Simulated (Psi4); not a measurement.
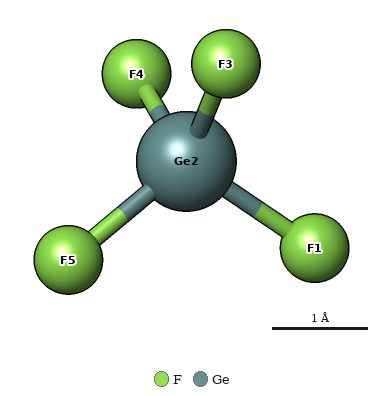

Figure 1. The input geometry (ball-and-stick view, seen at a tilt; atoms are numbered from 1 in the order of the input). Sticks mark near contacts. Bond lengths as drawn: F–Ge 1.69 Å.

## GeF₄: molecular dynamics (part 1 of 2)

- system: GeF₄, SMILES [F][Ge]([F])([F])[F]
- method: B3LYP/6-31G*, RKS, dispersion D4 (Psi4 1.11)

The geometry comes from this level: PBE0-D4/def2-TZVP.

### Input (run.py)
```python
import numpy as np
from ase.calculators.psi4 import Psi4
from ase import Atoms
from ase import units
from ase.md.velocitydistribution import MaxwellBoltzmannDistribution, Stationary
from ase.md.verlet import VelocityVerlet

a = Atoms(['F', 'Ge', 'F', 'F', 'F'], positions=[
    [-0.454480, 0.095450, 1.626500],
    [0.000000, 0.000000, 0.000000],
    [1.278170, -1.095570, -0.164850],
    [-1.316060, -0.525960, -0.923330],
    [0.492370, 1.526090, -0.538320],
])
calc = Psi4(atoms=a, method='b3lyp-d4', basis='6-31G*', memory='1600MB', num_threads=1, charge=0, multiplicity=1, label='calc', reference='rks')
calc.psi4.set_options({'df_basis_scf': 'def2-universal-jkfit'})
a.calc = calc

MaxwellBoltzmannDistribution(a, temperature_K=100.0, rng=np.random.default_rng(677))
Stationary(a)
dyn = VelocityVerlet(a, 0.5 * units.fs)
def show():
    ep, ek = a.get_potential_energy(), a.get_kinetic_energy()
    print(f'step {dyn.nsteps:3d}  Epot {ep:14.6f}  Ekin {ek:9.6f}  Etot {ep + ek:14.6f} eV  T {a.get_temperature():7.1f} K')
dyn.attach(show)
dyn.run(25)
```

Machine: 1 thread of AMD EPYC (Zen 3), 176 GiB of memory available, shared host.

Launch command:
```bash
python run.py
```

### Log
```
gradient() will perform analytic gradient computation.

   => Loading Basis Set <=

    Name: 6-31G*
    Role: ORBITAL
    Keyword: BASIS

   => B3LYP-D4(BJ,EEQ)ATM: Empirical Dispersion <=

        a1 =       0.408680
        a2 =       4.538071
       alp =      16.000000
        s6 =       1.000000
        s8 =       2.029294
        s9 =       1.000000
        ga =       3.000000
        gc =       2.000000
        wf =       6.000000

         ---------------------------------------------------------
                                   SCF
                              RKS Reference
                        1 Threads,   1525 MiB Core
         ---------------------------------------------------------

  ==> Geometry <==

    Molecular point group: c1
    Full point group: C1

    Geometry (in Angstrom), charge = 0, multiplicity = 1:

       Center              X                  Y                   Z               Mass
    ------------   -----------------  -----------------  -----------------  -----------------
         F           -0.455110982351     0.076640640494     1.633542544233    18.998403162730
         GE          -0.000739891370    -0.008059917927    -0.000991597049    73.921177761000
         F            1.295616350792    -1.051125956391    -0.221439519125    18.998403162730
         F           -1.347694145721    -0.529538848270    -0.901543039416    18.998403162730
         F            0.510067631941     1.535384622238    -0.506701765553    18.998403162730

  Running in c1 symmetry.

  Rotational constants: A =      0.11854  B =      0.11569  C =      0.11316 [cm^-1]
  Rotational constants: A =   3553.82918  B =   3468.37714  C =   3392.46100 [MHz]
  Nuclear repulsion =  452.477387520550963

  Charge       = 0
  Multiplicity = 1
  Electrons    = 68
  Nalpha       = 34
  Nbeta        = 34

  ==> Algorithm <==

  SCF Algorithm Type is DF.
  DIIS enabled.
  MOM disabled.
  Fractional occupation disabled.
  Guess Type is SAD.
  Energy threshold   = 1.00e-08
  Density threshold  = 1.00e-08
  Integral threshold = 1.00e-12

  ==> Primary Basis <==

  Basis Set: 6-31G*
    Blend: 6-31G*
    Number of shells: 36
    Number of basis functions: 95
    Number of Cartesian functions: 95
    Spherical Harmonics?: false
    Max angular momentum: 2

  ==> DFT Potential <==

   => LibXC <=

    Version 7.1.2

   => Composite Functional: B3LYP-D4BJEEQATM <=

    B3LYP-d4bjeeqatm Hyb-GGA Exchange-Correlation Functional

    Deriv               =              1
    GGA                 =           TRUE
    Meta                =          FALSE

    Exchange Hybrid     =           TRUE
    MP2 Hybrid          =          FALSE

   => Exchange Functionals <=

    0.0800   Slater exchange
    0.7200         Becke 88

   => Exact (HF) Exchange <=

    0.2000               HF

   => Correlation Functionals <=

    0.1900   Vosko, Wilk & Nusair (VWN5_RPA)
    0.8100   Lee, Yang & Parr

   => LibXC Density Thresholds  <==

    XC_HYB_GGA_XC_B3LYP:  1.00E-15

   => Molecular Quadrature <=

    Radial Scheme          =       TREUTLER
    Pruning Scheme         =           NONE
    Nuclear Scheme         =       TREUTLER

    Blocking Scheme        =         OCTREE
    BS radius alpha        =              1
    Pruning alpha          =              1
    Radial Points          =             75
    Spherical Points       =            302
    Total Points           =         109400
    Total Blocks           =            883
    Max Points             =            256
    Max Functions          =             92
    Weights Tolerance      =       1.00E-15

   => Loading Basis Set <=

    Name: DEF2-UNIVERSAL-JKFIT
    Role: JKFIT
    Keyword: DF_BASIS_SCF

  ==> Integral Setup <==

  DFHelper Memory: AOs need 0.058 GiB; user supplied 0.894 GiB.
  SCF_SUBTYPE=INCORE selected. In-core MEM_DF algorithm will be used.
  Using in-core AOs.

  ==> MemDFJK: Density-Fitted J/K Matrices <==

    J tasked:                   Yes
    K tasked:                   Yes
    wK tasked:                   No
    Memory [MiB]:               915
    Algorithm:                 Core
    Schwarz Cutoff:           1E-12
    Mask sparsity (%):       1.6399
    Fitting Condition:        1E-10

   => Auxiliary Basis Set <=

  Basis Set: DEF2-UNIVERSAL-JKFIT
    Blend: DEF2-UNIVERSAL-JKFIT
    Number of shells: 160
    Number of basis functions: 743
    Number of Cartesian functions: 743
    Spherical Harmonics?: false
    Max angular momentum: 5

  Cached 100.0% of DFT collocation blocks in 0.223 [GiB].

  Minimum eigenvalue in the overlap matrix is 6.0329092285E-04.
  Reciprocal condition number of the overlap matrix is 9.9599172622E-05.
    Using symmetric orthogonalization.

  ==> Pre-Iterations <==

  SCF Guess: Superposition of Atomic Densities via on-the-fly atomic UHF (no occupation information).

   -------------------------
    Irrep   Nso     Nmo
   -------------------------
     A         95      95
   -------------------------
    Total      95      95
   -------------------------

  ==> Iterations <==

                           Total Energy        Delta E     RMS |[F,P]|

   @DF-RKS iter SAD: -2472.77200080102284   -2.47277e+03   0.00000e+00
   @DF-RKS iter   1: -2474.99122703810099   -2.21923e+00   3.03549e-02 DIIS/ADIIS
   @DF-RKS iter   2: -2473.78711974728367    1.20411e+00   4.55430e-02 DIIS/ADIIS
   @DF-RKS iter   3: -2476.25261348479353   -2.46549e+00   2.70457e-03 DIIS/ADIIS
   @DF-RKS iter   4: -2476.25278372308094   -1.70238e-04   2.13829e-03 DIIS/ADIIS
   @DF-RKS iter   5: -2476.26545489601813   -1.26712e-02   4.67154e-05 DIIS
   @DF-RKS iter   6: -2476.26545897671485   -4.08070e-06   2.74949e-05 DIIS
   @DF-RKS iter   7: -2476.26546102409065   -2.04738e-06   7.77596e-06 DIIS
   @DF-RKS iter   8: -2476.26546120415742   -1.80067e-07   7.15997e-07 DIIS
   @DF-RKS iter   9: -2476.26546120572038   -1.56297e-09   1.02803e-07 DIIS
   @DF-RKS iter  10: -2476.26546120573857   -1.81899e-11   7.64040e-08 DIIS
   @DF-RKS iter  11: -2476.26546120575676   -1.81899e-11   3.46525e-09 DIIS
  Energy and wave function converged.

  ==> Post-Iterations <==

   Electrons on quadrature grid:
      Ntotal   =   67.9999173606 ; deviation = -8.264e-05

    Orbital Energies [Eh]
    ---------------------

    Doubly Occupied:

       1A   -398.876261     2A    -49.925599     3A    -44.450860
       4A    -44.450732     5A    -44.450513     6A    -24.737116
       7A    -24.733670     8A    -24.732576     9A    -24.729825
      10A     -6.363138    11A     -4.534741    12A     -4.534450
      13A     -4.534109    14A     -1.357626    15A     -1.355459
      16A     -1.354612    17A     -1.336417    18A     -1.335921
      19A     -1.232412    20A     -1.186901    21A     -1.182852
      22A     -1.180651    23A     -0.622229    24A     -0.521427
      25A     -0.518826    26A     -0.517495    27A     -0.458798
      28A     -0.457504    29A     -0.452357    30A     -0.451431
      31A     -0.451048    32A     -0.436247    33A     -0.434244
      34A     -0.433134

    Virtual:

      35A     -0.073988    36A      0.048058    37A      0.053193
      38A      0.058720    39A      0.124262    40A      0.207353
      41A      0.211370    42A      0.217746    43A      0.502738
      44A      0.509853    45A      0.693458    46A      0.699556
      47A      0.704525    48A      0.966553    49A      1.143329
      50A      1.143989    51A      1.146374    52A      1.189403
      53A      1.192867    54A      1.197139    55A      1.223591
      56A      1.247882    57A      1.251446    58A      1.330677
      59A      1.334428    60A      1.337643    61A      1.578139
      62A      1.580463    63A      1.582794    64A      1.738064
      65A      1.738305    66A      1.740429    67A      1.741961
      68A      1.742940    69A      1.743957    70A      1.788433
      71A      1.789116    72A      1.797742    73A      1.800301
      74A      1.801142    75A      1.839738    76A      2.040642
      77A      2.048894    78A      2.064220    79A      2.328473
      80A      2.359911    81A      2.415904    82A      2.498594
      83A      2.531786    84A      2.575523    85A      3.367521
      86A      3.392965    87A      3.548559    88A      3.561081
      89A      3.585544    90A      3.956689    91A      4.123808
      92A      4.135381    93A      4.165778    94A      4.381129
      95A     86.832730

    Final Occupation by Irrep:
              A
    DOCC [    34 ]
    NA   [    34 ]
    NB   [    34 ]

  @DF-RKS Final Energy: -2476.26546120575676

   => Energetics <=

    Nuclear Repulsion Energy =            452.4773875205509626
    One-Electron Energy =               -4351.8069791311763765
    Two-Electron Energy =                1520.6116553872172972
    DFT Exchange-Correlation Energy =     -97.5423801918631170
    Empirical Dispersion Energy =          -0.0051447904856063
    VV10 Nonlocal Energy =                  0.0000000000000000
    Total Energy =                      -2476.2654612057572194

Computation Completed

Properties will be evaluated at   0.000000,   0.000000,   0.000000 [a0]

Properties computed using the SCF density matrix

 Multipole Moments:

 ------------------------------------------------------------------------------------
     Multipole            Electronic (a.u.)      Nuclear  (a.u.)        Total (a.u.)
 ------------------------------------------------------------------------------------

 L = 1.  Multiply by 2.5417464519 to convert [e a0] to [Debye]
 Dipole X            :         -0.0002820            0.0042201            0.0039381
 Dipole Y            :         -0.1077516            0.0459709           -0.0617807
 Dipole Z            :         -0.0117924            0.0056557           -0.0061367
 Magnitude           :                                                    0.0622095

 ------------------------------------------------------------------------------------

	total time  =          6 seconds =       0.10 minutes

         ------------------------------------------------------------
                                   SCF GRAD
         ------------------------------------------------------------

  ==> Geometry <==

    Molecular point group: c1
    Full point group: C1

    Geometry (in Angstrom), charge = 0, multiplicity = 1:

       Center              X                  Y                   Z               Mass
    ------------   -----------------  -----------------  -----------------  -----------------
         F           -0.455110982351     0.076640640494     1.633542544233    18.998403162730
         GE          -0.000739891370    -0.008059917927    -0.000991597049    73.921177761000
         F            1.295616350792    -1.051125956391    -0.221439519125    18.998403162730
         F           -1.347694145721    -0.529538848270    -0.901543039416    18.998403162730
         F            0.510067631941     1.535384622238    -0.506701765553    18.998403162730

  Nuclear repulsion =  452.477387520550963

  ==> Basis Set <==

  Basis Set: 6-31G*
    Blend: 6-31G*
    Number of shells: 36
    Number of basis functions: 95
    Number of Cartesian functions: 95
    Spherical Harmonics?: false
    Max angular momentum: 2

  ==> DFJKGrad: Density-Fitted SCF Gradients <==

    Gradient:                    1
    J tasked:                  Yes
    K tasked:                  Yes
    wK tasked:                  No
    Integrals threads:           1
    Memory [MiB]:             1144
    Schwarz Cutoff:          1E-12
    Fitting Condition:       1E-10

   => Auxiliary Basis Set <=

  Basis Set: DEF2-UNIVERSAL-JKFIT
    Blend: DEF2-UNIVERSAL-JKFIT
    Number of shells: 160
    Number of basis functions: 743
    Number of Cartesian functions: 743
    Spherical Harmonics?: false
    Max angular momentum: 5

  ==> DFT Potential <==

   => LibXC <=

    Version 7.1.2

   => Composite Functional: B3LYP-D4BJEEQATM <=

    B3LYP-d4bjeeqatm Hyb-GGA Exchange-Correlation Functional

    Deriv               =              1
    GGA                 =           TRUE
    Meta                =          FALSE

    Exchange Hybrid     =           TRUE
    MP2 Hybrid          =          FALSE

   => Exchange Functionals <=

    0.0800   Slater exchange
    0.7200         Becke 88

   => Exact (HF) Exchange <=

    0.2000               HF

   => Correlation Functionals <=

    0.1900   Vosko, Wilk & Nusair (VWN5_RPA)
    0.8100   Lee, Yang & Parr

   => LibXC Density Thresholds  <==

    XC_HYB_GGA_XC_B3LYP:  1.00E-15

   => Molecular Quadrature <=

    Radial Scheme          =       TREUTLER
    Pruning Scheme         =           NONE
    Nuclear Scheme         =       TREUTLER

    Blocking Scheme        =         OCTREE
    BS radius alpha        =              1
    Pruning alpha          =              1
    Radial Points          =             75
    Spherical Points       =            302
    Total Points           =         109400
    Total Blocks           =            883
    Max Points             =            256
    Max Functions          =             92
    Weights Tolerance      =       1.00E-15

  -Total Gradient:
     Atom            X                  Y                   Z
    ------   -----------------  -----------------  -----------------
       1        0.000492340847     0.001014640234    -0.004981474793
       2        0.010240498555    -0.012388185465    -0.000275953490
       3       -0.012942662046     0.013825217494     0.001295022066
       4        0.000634593367     0.000541580199     0.002305242798
       5        0.001219874889    -0.002907361582     0.001611910797

	total time  =          2 seconds =       0.03 minutes
```

### Standard output
```
step   0  Epot  -67382.626925  Ekin  0.075292  Etot  -67382.551633 eV  T   116.5 K
step   1  Epot  -67382.622910  Ekin  0.073693  Etot  -67382.549217 eV  T   114.0 K
step   2  Epot  -67382.621366  Ekin  0.072046  Etot  -67382.549319 eV  T   111.5 K
step   3  Epot  -67382.619685  Ekin  0.070357  Etot  -67382.549327 eV  T   108.9 K
step   4  Epot  -67382.617981  Ekin  0.068661  Etot  -67382.549320 eV  T   106.2 K
step   5  Epot  -67382.616304  Ekin  0.066992  Etot  -67382.549312 eV  T   103.7 K
step   6  Epot  -67382.614690  Ekin  0.065384  Etot  -67382.549306 eV  T   101.2 K
step   7  Epot  -67382.613171  Ekin  0.063870  Etot  -67382.549301 eV  T    98.8 K
step   8  Epot  -67382.611777  Ekin  0.062481  Etot  -67382.549297 eV  T    96.7 K
step   9  Epot  -67382.610532  Ekin  0.061243  Etot  -67382.549289 eV  T    94.8 K
step  10  Epot  -67382.609455  Ekin  0.060183  Etot  -67382.549273 eV  T    93.1 K
step  11  Epot  -67382.608562  Ekin  0.059319  Etot  -67382.549243 eV  T    91.8 K
step  12  Epot  -67382.607863  Ekin  0.058668  Etot  -67382.549195 eV  T    90.8 K
step  13  Epot  -67382.607363  Ekin  0.058242  Etot  -67382.549121 eV  T    90.1 K
step  14  Epot  -67382.607062  Ekin  0.058047  Etot  -67382.549015 eV  T    89.8 K
step  15  Epot  -67382.606959  Ekin  0.058085  Etot  -67382.548874 eV  T    89.9 K
step  16  Epot  -67382.607047  Ekin  0.058353  Etot  -67382.548694 eV  T    90.3 K
step  17  Epot  -67382.607320  Ekin  0.058844  Etot  -67382.548476 eV  T    91.0 K
```

Time and hardware: the Psi4 run behind this (5 atoms in its input) took 3.4 min (wall time) on one thread of AMD EPYC 7R43 (Zen 3). The machine was shared, so the time is rough.
